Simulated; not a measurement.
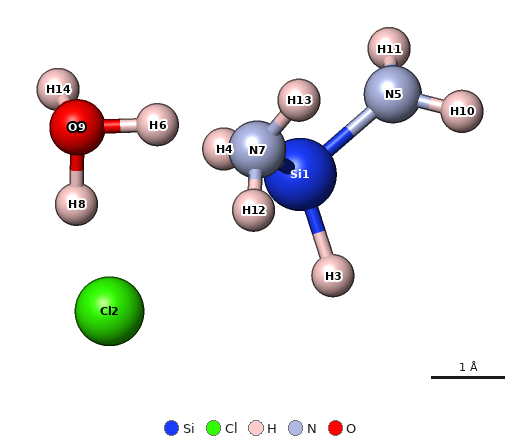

Fig. 1: The structure as given in the input (ball-and-stick view, seen at a tilt; atoms are numbered from 1 in the order of the input).

**SiN₂H₉ClO: molecular dynamics (part 1 of 3)**

The run: molecular dynamics of SiN₂H₉ClO. Method and program: RKS PBE0-D4/def2-mTZVP.

It belongs to a series of runs on one base structure; here: dynamics from the highest image of the converged band. Figures and captions count atoms from 1; the log counts them from 0 in places.

### Log
```
Engine: dft, aarch64-unknown-linux-gnu
Functional definition: PBE0
  parameter a = 0.25
  parameter kappa = 0.804
  parameter beta = 0.06672455060314922
  exchange = (1 - a)*pbe_x(kappa = kappa, mu = beta*pi^2/3) + a*exact_x
  correlation = pbe_c(beta = beta)
1314 factors; integrals over basis functions are off by at most 5.8e-4 eV
mean field evaluation 1: about -25552.5122 eV, gradient 8.4e1 eV
mean field evaluation 2: about -25541.1578 eV, gradient 1.1e2 eV
mean field evaluation 4: about -25564.5843 eV, gradient 4.7e0 eV
mean field evaluation 8: about -25564.6755 eV, gradient 8.7e-2 eV
mean field evaluation 16: about -25564.6755 eV, gradient 1.3e-5 eV
mean field -25564.67549895 eV, -939.4844962269 hartree, gradient 1.3e-5 eV, S^2 0.000000; 0 other end points of the search recorded, 0 dependent functions left out
the calculation of the forces begins
reference -25564.67553155 eV, -939.4844974250 hartree; 31, 31 occupied and 102, 102 virtual orbitals, 1314 factors
md step     0: t =     0.00 fs  T =   300.0 K  F+E_penalty+E_count = -25564.92237873 eV  E_kin = 0.465336 eV  conserved = -25564.45704274 eV  (26 SCF iters)
these checks for a lower state are left out or cut short: starts, cluster_reference, orbital_swaps, neighbouring_geometries, increment
1314 factors; integrals over basis functions are off by at most 5.7e-4 eV
mean field -25564.66708980 eV, -939.4841871964 hartree, gradient 1.9e-5 eV, S^2 0.000000; 0 other end points of the search recorded, 0 dependent functions left out
the calculation of the forces begins
reference -25564.66712244 eV, -939.4841883957 hartree; 31, 31 occupied and 102, 102 virtual orbitals, 1314 factors
md step     1: t =     0.50 fs  T =   294.7 K  F+E_penalty+E_count = -25564.91396747 eV  E_kin = 0.457146 eV  conserved = -25564.45682161 eV  (31 SCF iters)
[... from here on the SCF iterations and repeated set-up lines of each step are left out, up to the last step ...]
md step     2: t =     1.00 fs  T =   280.6 K  F+E_penalty+E_count = -25564.89156749 eV  E_kin = 0.435205 eV  conserved = -25564.45636266 eV  (32 SCF iters)
md step     3: t =     1.50 fs  T =   261.9 K  F+E_penalty+E_count = -25564.86216774 eV  E_kin = 0.406303 eV  conserved = -25564.45586443 eV  (32 SCF iters)
md step     4: t =     2.00 fs  T =   243.7 K  F+E_penalty+E_count = -25564.83346320 eV  E_kin = 0.377951 eV  conserved = -25564.45551267 eV  (31 SCF iters)
md step     5: t =     2.50 fs  T =   229.2 K  F+E_penalty+E_count = -25564.81093327 eV  E_kin = 0.355518 eV  conserved = -25564.45541513 eV  (32 SCF iters)
md step     6: t =     3.00 fs  T =   219.5 K  F+E_penalty+E_count = -25564.79611617 eV  E_kin = 0.340541 eV  conserved = -25564.45557538 eV  (32 SCF iters)
md step     7: t =     3.50 fs  T =   213.2 K  F+E_penalty+E_count = -25564.78654046 eV  E_kin = 0.330641 eV  conserved = -25564.45589925 eV  (31 SCF iters)
md step     8: t =     4.00 fs  T =   206.9 K  F+E_penalty+E_count = -25564.77720465 eV  E_kin = 0.320975 eV  conserved = -25564.45623008 eV  (32 SCF iters)
md step     9: t =     4.50 fs  T =   197.7 K  F+E_penalty+E_count = -25564.76306130 eV  E_kin = 0.306664 eV  conserved = -25564.45639686 eV  (32 SCF iters)
md step    10: t =     5.00 fs  T =   184.0 K  F+E_penalty+E_count = -25564.74169303 eV  E_kin = 0.285413 eV  conserved = -25564.45628019 eV  (31 SCF iters)
md step    11: t =     5.50 fs  T =   167.1 K  F+E_penalty+E_count = -25564.71510505 eV  E_kin = 0.259216 eV  conserved = -25564.45588911 eV  (31 SCF iters)
md step    12: t =     6.00 fs  T =   150.9 K  F+E_penalty+E_count = -25564.68947455 eV  E_kin = 0.234073 eV  conserved = -25564.45540121 eV  (32 SCF iters)
md step    13: t =     6.50 fs  T =   140.1 K  F+E_penalty+E_count = -25564.67234492 eV  E_kin = 0.217249 eV  conserved = -25564.45509583 eV  (31 SCF iters)
md step    14: t =     7.00 fs  T =   137.4 K  F+E_penalty+E_count = -25564.66837435 eV  E_kin = 0.213197 eV  conserved = -25564.45517744 eV  (32 SCF iters)
md step    15: t =     7.50 fs  T =   142.3 K  F+E_penalty+E_count = -25564.67628769 eV  E_kin = 0.220670 eV  conserved = -25564.45561744 eV  (31 SCF iters)
md step    16: t =     8.00 fs  T =   150.3 K  F+E_penalty+E_count = -25564.68931958 eV  E_kin = 0.233152 eV  conserved = -25564.45616760 eV  (28 SCF iters)
md step    17: t =     8.50 fs  T =   156.3 K  F+E_penalty+E_count = -25564.69894742 eV  E_kin = 0.242412 eV  conserved = -25564.45653506 eV  (32 SCF iters)
md step    18: t =     9.00 fs  T =   156.5 K  F+E_penalty+E_count = -25564.69935663 eV  E_kin = 0.242796 eV  conserved = -25564.45656017 eV  (31 SCF iters)
md step    19: t =     9.50 fs  T =   150.7 K  F+E_penalty+E_count = -25564.68996345 eV  E_kin = 0.233689 eV  conserved = -25564.45627417 eV  (32 SCF iters)
md step    20: t =    10.00 fs  T =   141.3 K  F+E_penalty+E_count = -25564.67503550 eV  E_kin = 0.219193 eV  conserved = -25564.45584269 eV  (32 SCF iters)
md step    21: t =    10.50 fs  T =   132.6 K  F+E_penalty+E_count = -25564.66118678 eV  E_kin = 0.205720 eV  conserved = -25564.45546642 eV  (32 SCF iters)
md step    22: t =    11.00 fs  T =   128.3 K  F+E_penalty+E_count = -25564.65425753 eV  E_kin = 0.198962 eV  conserved = -25564.45529553 eV  (32 SCF iters)
md step    23: t =    11.50 fs  T =   129.9 K  F+E_penalty+E_count = -25564.65693725 eV  E_kin = 0.201555 eV  conserved = -25564.45538254 eV  (31 SCF iters)
md step    24: t =    12.00 fs  T =   136.8 K  F+E_penalty+E_count = -25564.66790504 eV  E_kin = 0.212227 eV  conserved = -25564.45567782 eV  (32 SCF iters)
md step    25: t =    12.50 fs  T =   146.0 K  F+E_penalty+E_count = -25564.68259257 eV  E_kin = 0.226536 eV  conserved = -25564.45605609 eV  (31 SCF iters)
md step    26: t =    13.00 fs  T =   154.0 K  F+E_penalty+E_count = -25564.69516715 eV  E_kin = 0.238810 eV  conserved = -25564.45635757 eV  (31 SCF iters)
md step    27: t =    13.50 fs  T =   157.7 K  F+E_penalty+E_count = -25564.70105951 eV  E_kin = 0.244620 eV  conserved = -25564.45643944 eV  (32 SCF iters)
md step    28: t =    14.00 fs  T =   156.6 K  F+E_penalty+E_count = -25564.69918284 eV  E_kin = 0.242945 eV  conserved = -25564.45623775 eV  (32 SCF iters)
md step    29: t =    14.50 fs  T =   152.8 K  F+E_penalty+E_count = -25564.69284978 eV  E_kin = 0.237026 eV  conserved = -25564.45582422 eV  (31 SCF iters)
md step    30: t =    15.00 fs  T =   150.3 K  F+E_penalty+E_count = -25564.68856897 eV  E_kin = 0.233164 eV  conserved = -25564.45540453 eV  (31 SCF iters)
md step    31: t =    15.50 fs  T =   153.2 K  F+E_penalty+E_count = -25564.69283936 eV  E_kin = 0.237621 eV  conserved = -25564.45521844 eV  (32 SCF iters)
md step    32: t =    16.00 fs  T =   163.2 K  F+E_penalty+E_count = -25564.70850277 eV  E_kin = 0.253116 eV  conserved = -25564.45538649 eV  (31 SCF iters)
md step    33: t =    16.50 fs  T =   178.7 K  F+E_penalty+E_count = -25564.73294125 eV  E_kin = 0.277118 eV  conserved = -25564.45582292 eV  (31 SCF iters)
md step    34: t =    17.00 fs  T =   195.4 K  F+E_penalty+E_count = -25564.75938468 eV  E_kin = 0.303090 eV  conserved = -25564.45629453 eV  (28 SCF iters)
md step    35: t =    17.50 fs  T =   208.8 K  F+E_penalty+E_count = -25564.78046225 eV  E_kin = 0.323891 eV  conserved = -25564.45657143 eV  (31 SCF iters)
md step    36: t =    18.00 fs  T =   216.1 K  F+E_penalty+E_count = -25564.79175536 eV  E_kin = 0.335206 eV  conserved = -25564.45654920 eV  (30 SCF iters)
md step    37: t =    18.50 fs  T =   217.4 K  F+E_penalty+E_count = -25564.79347311 eV  E_kin = 0.337197 eV  conserved = -25564.45627609 eV  (32 SCF iters)
md step    38: t =    19.00 fs  T =   215.2 K  F+E_penalty+E_count = -25564.78976164 eV  E_kin = 0.333857 eV  conserved = -25564.45590478 eV  (32 SCF iters)
md step    39: t =    19.50 fs  T =   213.2 K  F+E_penalty+E_count = -25564.78635358 eV  E_kin = 0.330740 eV  conserved = -25564.45561370 eV  (31 SCF iters)
md step    40: t =    20.00 fs  T =   214.2 K  F+E_penalty+E_count = -25564.78777869 eV  E_kin = 0.332246 eV  conserved = -25564.45553307 eV  (31 SCF iters)
md step    41: t =    20.50 fs  T =   218.9 K  F+E_penalty+E_count = -25564.79531380 eV  E_kin = 0.339617 eV  conserved = -25564.45569631 eV  (32 SCF iters)
md step    42: t =    21.00 fs  T =   225.9 K  F+E_penalty+E_count = -25564.80644700 eV  E_kin = 0.350416 eV  conserved = -25564.45603141 eV  (31 SCF iters)
md step    43: t =    21.50 fs  T =   231.8 K  F+E_penalty+E_count = -25564.81600070 eV  E_kin = 0.359608 eV  conserved = -25564.45639237 eV  (31 SCF iters)
md step    44: t =    22.00 fs  T =   233.3 K  F+E_penalty+E_count = -25564.81842224 eV  E_kin = 0.361806 eV  conserved = -25564.45661663 eV  (31 SCF iters)
md step    45: t =    22.50 fs  T =   228.1 K  F+E_penalty+E_count = -25564.81032740 eV  E_kin = 0.353737 eV  conserved = -25564.45659076 eV  (32 SCF iters)
md step    46: t =    23.00 fs  T =   216.6 K  F+E_penalty+E_count = -25564.79224514 eV  E_kin = 0.335938 eV  conserved = -25564.45630704 eV  (32 SCF iters)
md step    47: t =    23.50 fs  T =   201.7 K  F+E_penalty+E_count = -25564.76869435 eV  E_kin = 0.312813 eV  conserved = -25564.45588154 eV  (31 SCF iters)
md step    48: t =    24.00 fs  T =   187.5 K  F+E_penalty+E_count = -25564.74634470 eV  E_kin = 0.290835 eV  conserved = -25564.45550960 eV  (31 SCF iters)
md step    49: t =    24.50 fs  T =   177.7 K  F+E_penalty+E_count = -25564.73098659 eV  E_kin = 0.275620 eV  conserved = -25564.45536662 eV  (31 SCF iters)
md step    50: t =    25.00 fs  T =   173.6 K  F+E_penalty+E_count = -25564.72483973 eV  E_kin = 0.269332 eV  conserved = -25564.45550819 eV  (31 SCF iters)
md step    51: t =    25.50 fs  T =   174.0 K  F+E_penalty+E_count = -25564.72571265 eV  E_kin = 0.269878 eV  conserved = -25564.45583496 eV  (32 SCF iters)
md step    52: t =    26.00 fs  T =   175.6 K  F+E_penalty+E_count = -25564.72852790 eV  E_kin = 0.272376 eV  conserved = -25564.45615148 eV  (28 SCF iters)
md step    53: t =    26.50 fs  T =   175.4 K  F+E_penalty+E_count = -25564.72831819 eV  E_kin = 0.272037 eV  conserved = -25564.45628131 eV  (32 SCF iters)
md step    54: t =    27.00 fs  T =   172.0 K  F+E_penalty+E_count = -25564.72295002 eV  E_kin = 0.266787 eV  conserved = -25564.45616259 eV  (31 SCF iters)
md step    55: t =    27.50 fs  T =   166.5 K  F+E_penalty+E_count = -25564.71411770 eV  E_kin = 0.258249 eV  conserved = -25564.45586858 eV  (32 SCF iters)
md step    56: t =    28.00 fs  T =   161.6 K  F+E_penalty+E_count = -25564.70624893 eV  E_kin = 0.250689 eV  conserved = -25564.45555959 eV  (32 SCF iters)
md step    57: t =    28.50 fs  T =   160.3 K  F+E_penalty+E_count = -25564.70404919 eV  E_kin = 0.248651 eV  conserved = -25564.45539773 eV  (32 SCF iters)
md step    58: t =    29.00 fs  T =   164.1 K  F+E_penalty+E_count = -25564.70999836 eV  E_kin = 0.254531 eV  conserved = -25564.45546727 eV  (32 SCF iters)
md step    59: t =    29.50 fs  T =   172.3 K  F+E_penalty+E_count = -25564.72303884 eV  E_kin = 0.267302 eV  conserved = -25564.45573680 eV  (31 SCF iters)
md step    60: t =    30.00 fs  T =   182.4 K  F+E_penalty+E_count = -25564.73904296 eV  E_kin = 0.282962 eV  conserved = -25564.45608085 eV  (31 SCF iters)
md step    61: t =    30.50 fs  T =   191.1 K  F+E_penalty+E_count = -25564.75274248 eV  E_kin = 0.296399 eV  conserved = -25564.45634320 eV  (30 SCF iters)
md step    62: t =    31.00 fs  T =   195.8 K  F+E_penalty+E_count = -25564.76014473 eV  E_kin = 0.303735 eV  conserved = -25564.45640925 eV  (31 SCF iters)
md step    63: t =    31.50 fs  T =   196.0 K  F+E_penalty+E_count = -25564.76030854 eV  E_kin = 0.304051 eV  conserved = -25564.45625718 eV  (32 SCF iters)
md step    64: t =    32.00 fs  T =   193.2 K  F+E_penalty+E_count = -25564.75567309 eV  E_kin = 0.299704 eV  conserved = -25564.45596877 eV  (31 SCF iters)
md step    65: t =    32.50 fs  T =   190.2 K  F+E_penalty+E_count = -25564.75078722 eV  E_kin = 0.295099 eV  conserved = -25564.45568773 eV  (31 SCF iters, 3 dispersion substeps)
md step    66: t =    33.00 fs  T =   189.9 K  F+E_penalty+E_count = -25564.75008249 eV  E_kin = 0.294536 eV  conserved = -25564.45554644 eV  (32 SCF iters, 3 dispersion substeps)
md step    67: t =    33.50 fs  T =   193.5 K  F+E_penalty+E_count = -25564.75581268 eV  E_kin = 0.300208 eV  conserved = -25564.45560465 eV  (31 SCF iters, 3 dispersion substeps)
md step    68: t =    34.00 fs  T =   200.7 K  F+E_penalty+E_count = -25564.76711243 eV  E_kin = 0.311283 eV  conserved = -25564.45582926 eV  (31 SCF iters, 3 dispersion substeps)
md step    69: t =    34.50 fs  T =   209.1 K  F+E_penalty+E_count = -25564.78051273 eV  E_kin = 0.324400 eV  conserved = -25564.45611228 eV  (32 SCF iters, 3 dispersion substeps)
md step    70: t =    35.00 fs  T =   216.2 K  F+E_penalty+E_count = -25564.79163323 eV  E_kin = 0.335316 eV  conserved = -25564.45631729 eV  (27 SCF iters, 3 dispersion substeps)
md step    71: t =    35.50 fs  T =   219.8 K  F+E_penalty+E_count = -25564.79730583 eV  E_kin = 0.340964 eV  conserved = -25564.45634214 eV  (32 SCF iters, 3 dispersion substeps)
md step    72: t =    36.00 fs  T =   219.8 K  F+E_penalty+E_count = -25564.79715489 eV  E_kin = 0.340986 eV  conserved = -25564.45616934 eV  (31 SCF iters, 3 dispersion substeps)
md step    73: t =    36.50 fs  T =   217.9 K  F+E_penalty+E_count = -25564.79385971 eV  E_kin = 0.337982 eV  conserved = -25564.45587778 eV  (32 SCF iters, 3 dispersion substeps)
md step    74: t =    37.00 fs  T =   216.8 K  F+E_penalty+E_count = -25564.79192433 eV  E_kin = 0.336316 eV  conserved = -25564.45560805 eV  (30 SCF iters, 3 dispersion substeps)
md step    75: t =    37.50 fs  T =   219.2 K  F+E_penalty+E_count = -25564.79549689 eV  E_kin = 0.340001 eV  conserved = -25564.45549562 eV  (32 SCF iters, 3 dispersion substeps)
md step    76: t =    38.00 fs  T =   226.1 K  F+E_penalty+E_count = -25564.80628854 eV  E_kin = 0.350689 eV  conserved = -25564.45559977 eV  (31 SCF iters, 3 dispersion substeps)
md step    77: t =    38.50 fs  T =   236.5 K  F+E_penalty+E_count = -25564.82267722 eV  E_kin = 0.366808 eV  conserved = -25564.45586943 eV  (31 SCF iters, 3 dispersion substeps)
md step    78: t =    39.00 fs  T =   247.8 K  F+E_penalty+E_count = -25564.84049776 eV  E_kin = 0.384325 eV  conserved = -25564.45617237 eV  (32 SCF iters, 3 dispersion substeps)
md step    79: t =    39.50 fs  T =   257.0 K  F+E_penalty+E_count = -25564.85507364 eV  E_kin = 0.398704 eV  conserved = -25564.45636992 eV  (31 SCF iters, 3 dispersion substeps)
md step    80: t =    40.00 fs  T =   262.4 K  F+E_penalty+E_count = -25564.86334054 eV  E_kin = 0.406946 eV  conserved = -25564.45639425 eV  (31 SCF iters, 3 dispersion substeps)
md step    81: t =    40.50 fs  T =   263.4 K  F+E_penalty+E_count = -25564.86490247 eV  E_kin = 0.408627 eV  conserved = -25564.45627590 eV  (31 SCF iters, 3 dispersion substeps)
md step    82: t =    41.00 fs  T =   261.4 K  F+E_penalty+E_count = -25564.86159396 eV  E_kin = 0.405488 eV  conserved = -25564.45610612 eV  (31 SCF iters, 3 dispersion substeps)
md step    83: t =    41.50 fs  T =   258.0 K  F+E_penalty+E_count = -25564.85609952 eV  E_kin = 0.400131 eV  conserved = -25564.45596813 eV  (32 SCF iters, 3 dispersion substeps)
md step    84: t =    42.00 fs  T =   254.5 K  F+E_penalty+E_count = -25564.85063464 eV  E_kin = 0.394732 eV  conserved = -25564.45590286 eV  (32 SCF iters, 3 dispersion substeps)
md step    85: t =    42.50 fs  T =   251.6 K  F+E_penalty+E_count = -25564.84623576 eV  E_kin = 0.390313 eV  conserved = -25564.45592296 eV  (31 SCF iters, 3 dispersion substeps)
md step    86: t =    43.00 fs  T =   249.2 K  F+E_penalty+E_count = -25564.84252735 eV  E_kin = 0.386501 eV  conserved = -25564.45602617 eV  (31 SCF iters, 3 dispersion substeps)
md step    87: t =    43.50 fs  T =   246.0 K  F+E_penalty+E_count = -25564.83781075 eV  E_kin = 0.381635 eV  conserved = -25564.45617562 eV  (31 SCF iters, 3 dispersion substeps)
md step    88: t =    44.00 fs  T =   240.7 K  F+E_penalty+E_count = -25564.82970991 eV  E_kin = 0.373422 eV  conserved = -25564.45628804 eV  (28 SCF iters, 3 dispersion substeps)
md step    89: t =    44.50 fs  T =   232.2 K  F+E_penalty+E_count = -25564.81647742 eV  E_kin = 0.360206 eV  conserved = -25564.45627146 eV  (31 SCF iters, 3 dispersion substeps)
md step    90: t =    45.00 fs  T =   220.7 K  F+E_penalty+E_count = -25564.79838307 eV  E_kin = 0.342293 eV  conserved = -25564.45609030 eV  (32 SCF iters, 3 dispersion substeps)
md step    91: t =    45.50 fs  T =   207.9 K  F+E_penalty+E_count = -25564.77822296 eV  E_kin = 0.322419 eV  conserved = -25564.45580435 eV  (31 SCF iters, 3 dispersion substeps)
md step    92: t =    46.00 fs  T =   196.5 K  F+E_penalty+E_count = -25564.76038092 eV  E_kin = 0.304833 eV  conserved = -25564.45554745 eV  (31 SCF iters, 3 dispersion substeps)
md step    93: t =    46.50 fs  T =   189.1 K  F+E_penalty+E_count = -25564.74878669 eV  E_kin = 0.293337 eV  conserved = -25564.45545018 eV  (31 SCF iters, 3 dispersion substeps)
md step    94: t =    47.00 fs  T =   186.6 K  F+E_penalty+E_count = -25564.74494774 eV  E_kin = 0.289395 eV  conserved = -25564.45555252 eV  (32 SCF iters, 3 dispersion substeps)
md step    95: t =    47.50 fs  T =   188.0 K  F+E_penalty+E_count = -25564.74735163 eV  E_kin = 0.291578 eV  conserved = -25564.45577340 eV  (31 SCF iters, 3 dispersion substeps)
md step    96: t =    48.00 fs  T =   191.3 K  F+E_penalty+E_count = -25564.75267188 eV  E_kin = 0.296702 eV  conserved = -25564.45597012 eV  (31 SCF iters, 3 dispersion substeps)
```

Run time: the PBE0-D4/def2-mTZVP dynamics run behind this (14 atoms in its input) took 12 min of wall time on 4 threads of Arm Neoverse N1, with a peak memory of 0.33 GiB. The command was `dft run input.yaml --threads 4 --pin off --max-ram 5120MiB --backend cpu --events-out ev --progress --plain --runs-dir out`. The host was shared, and the program was a development build.
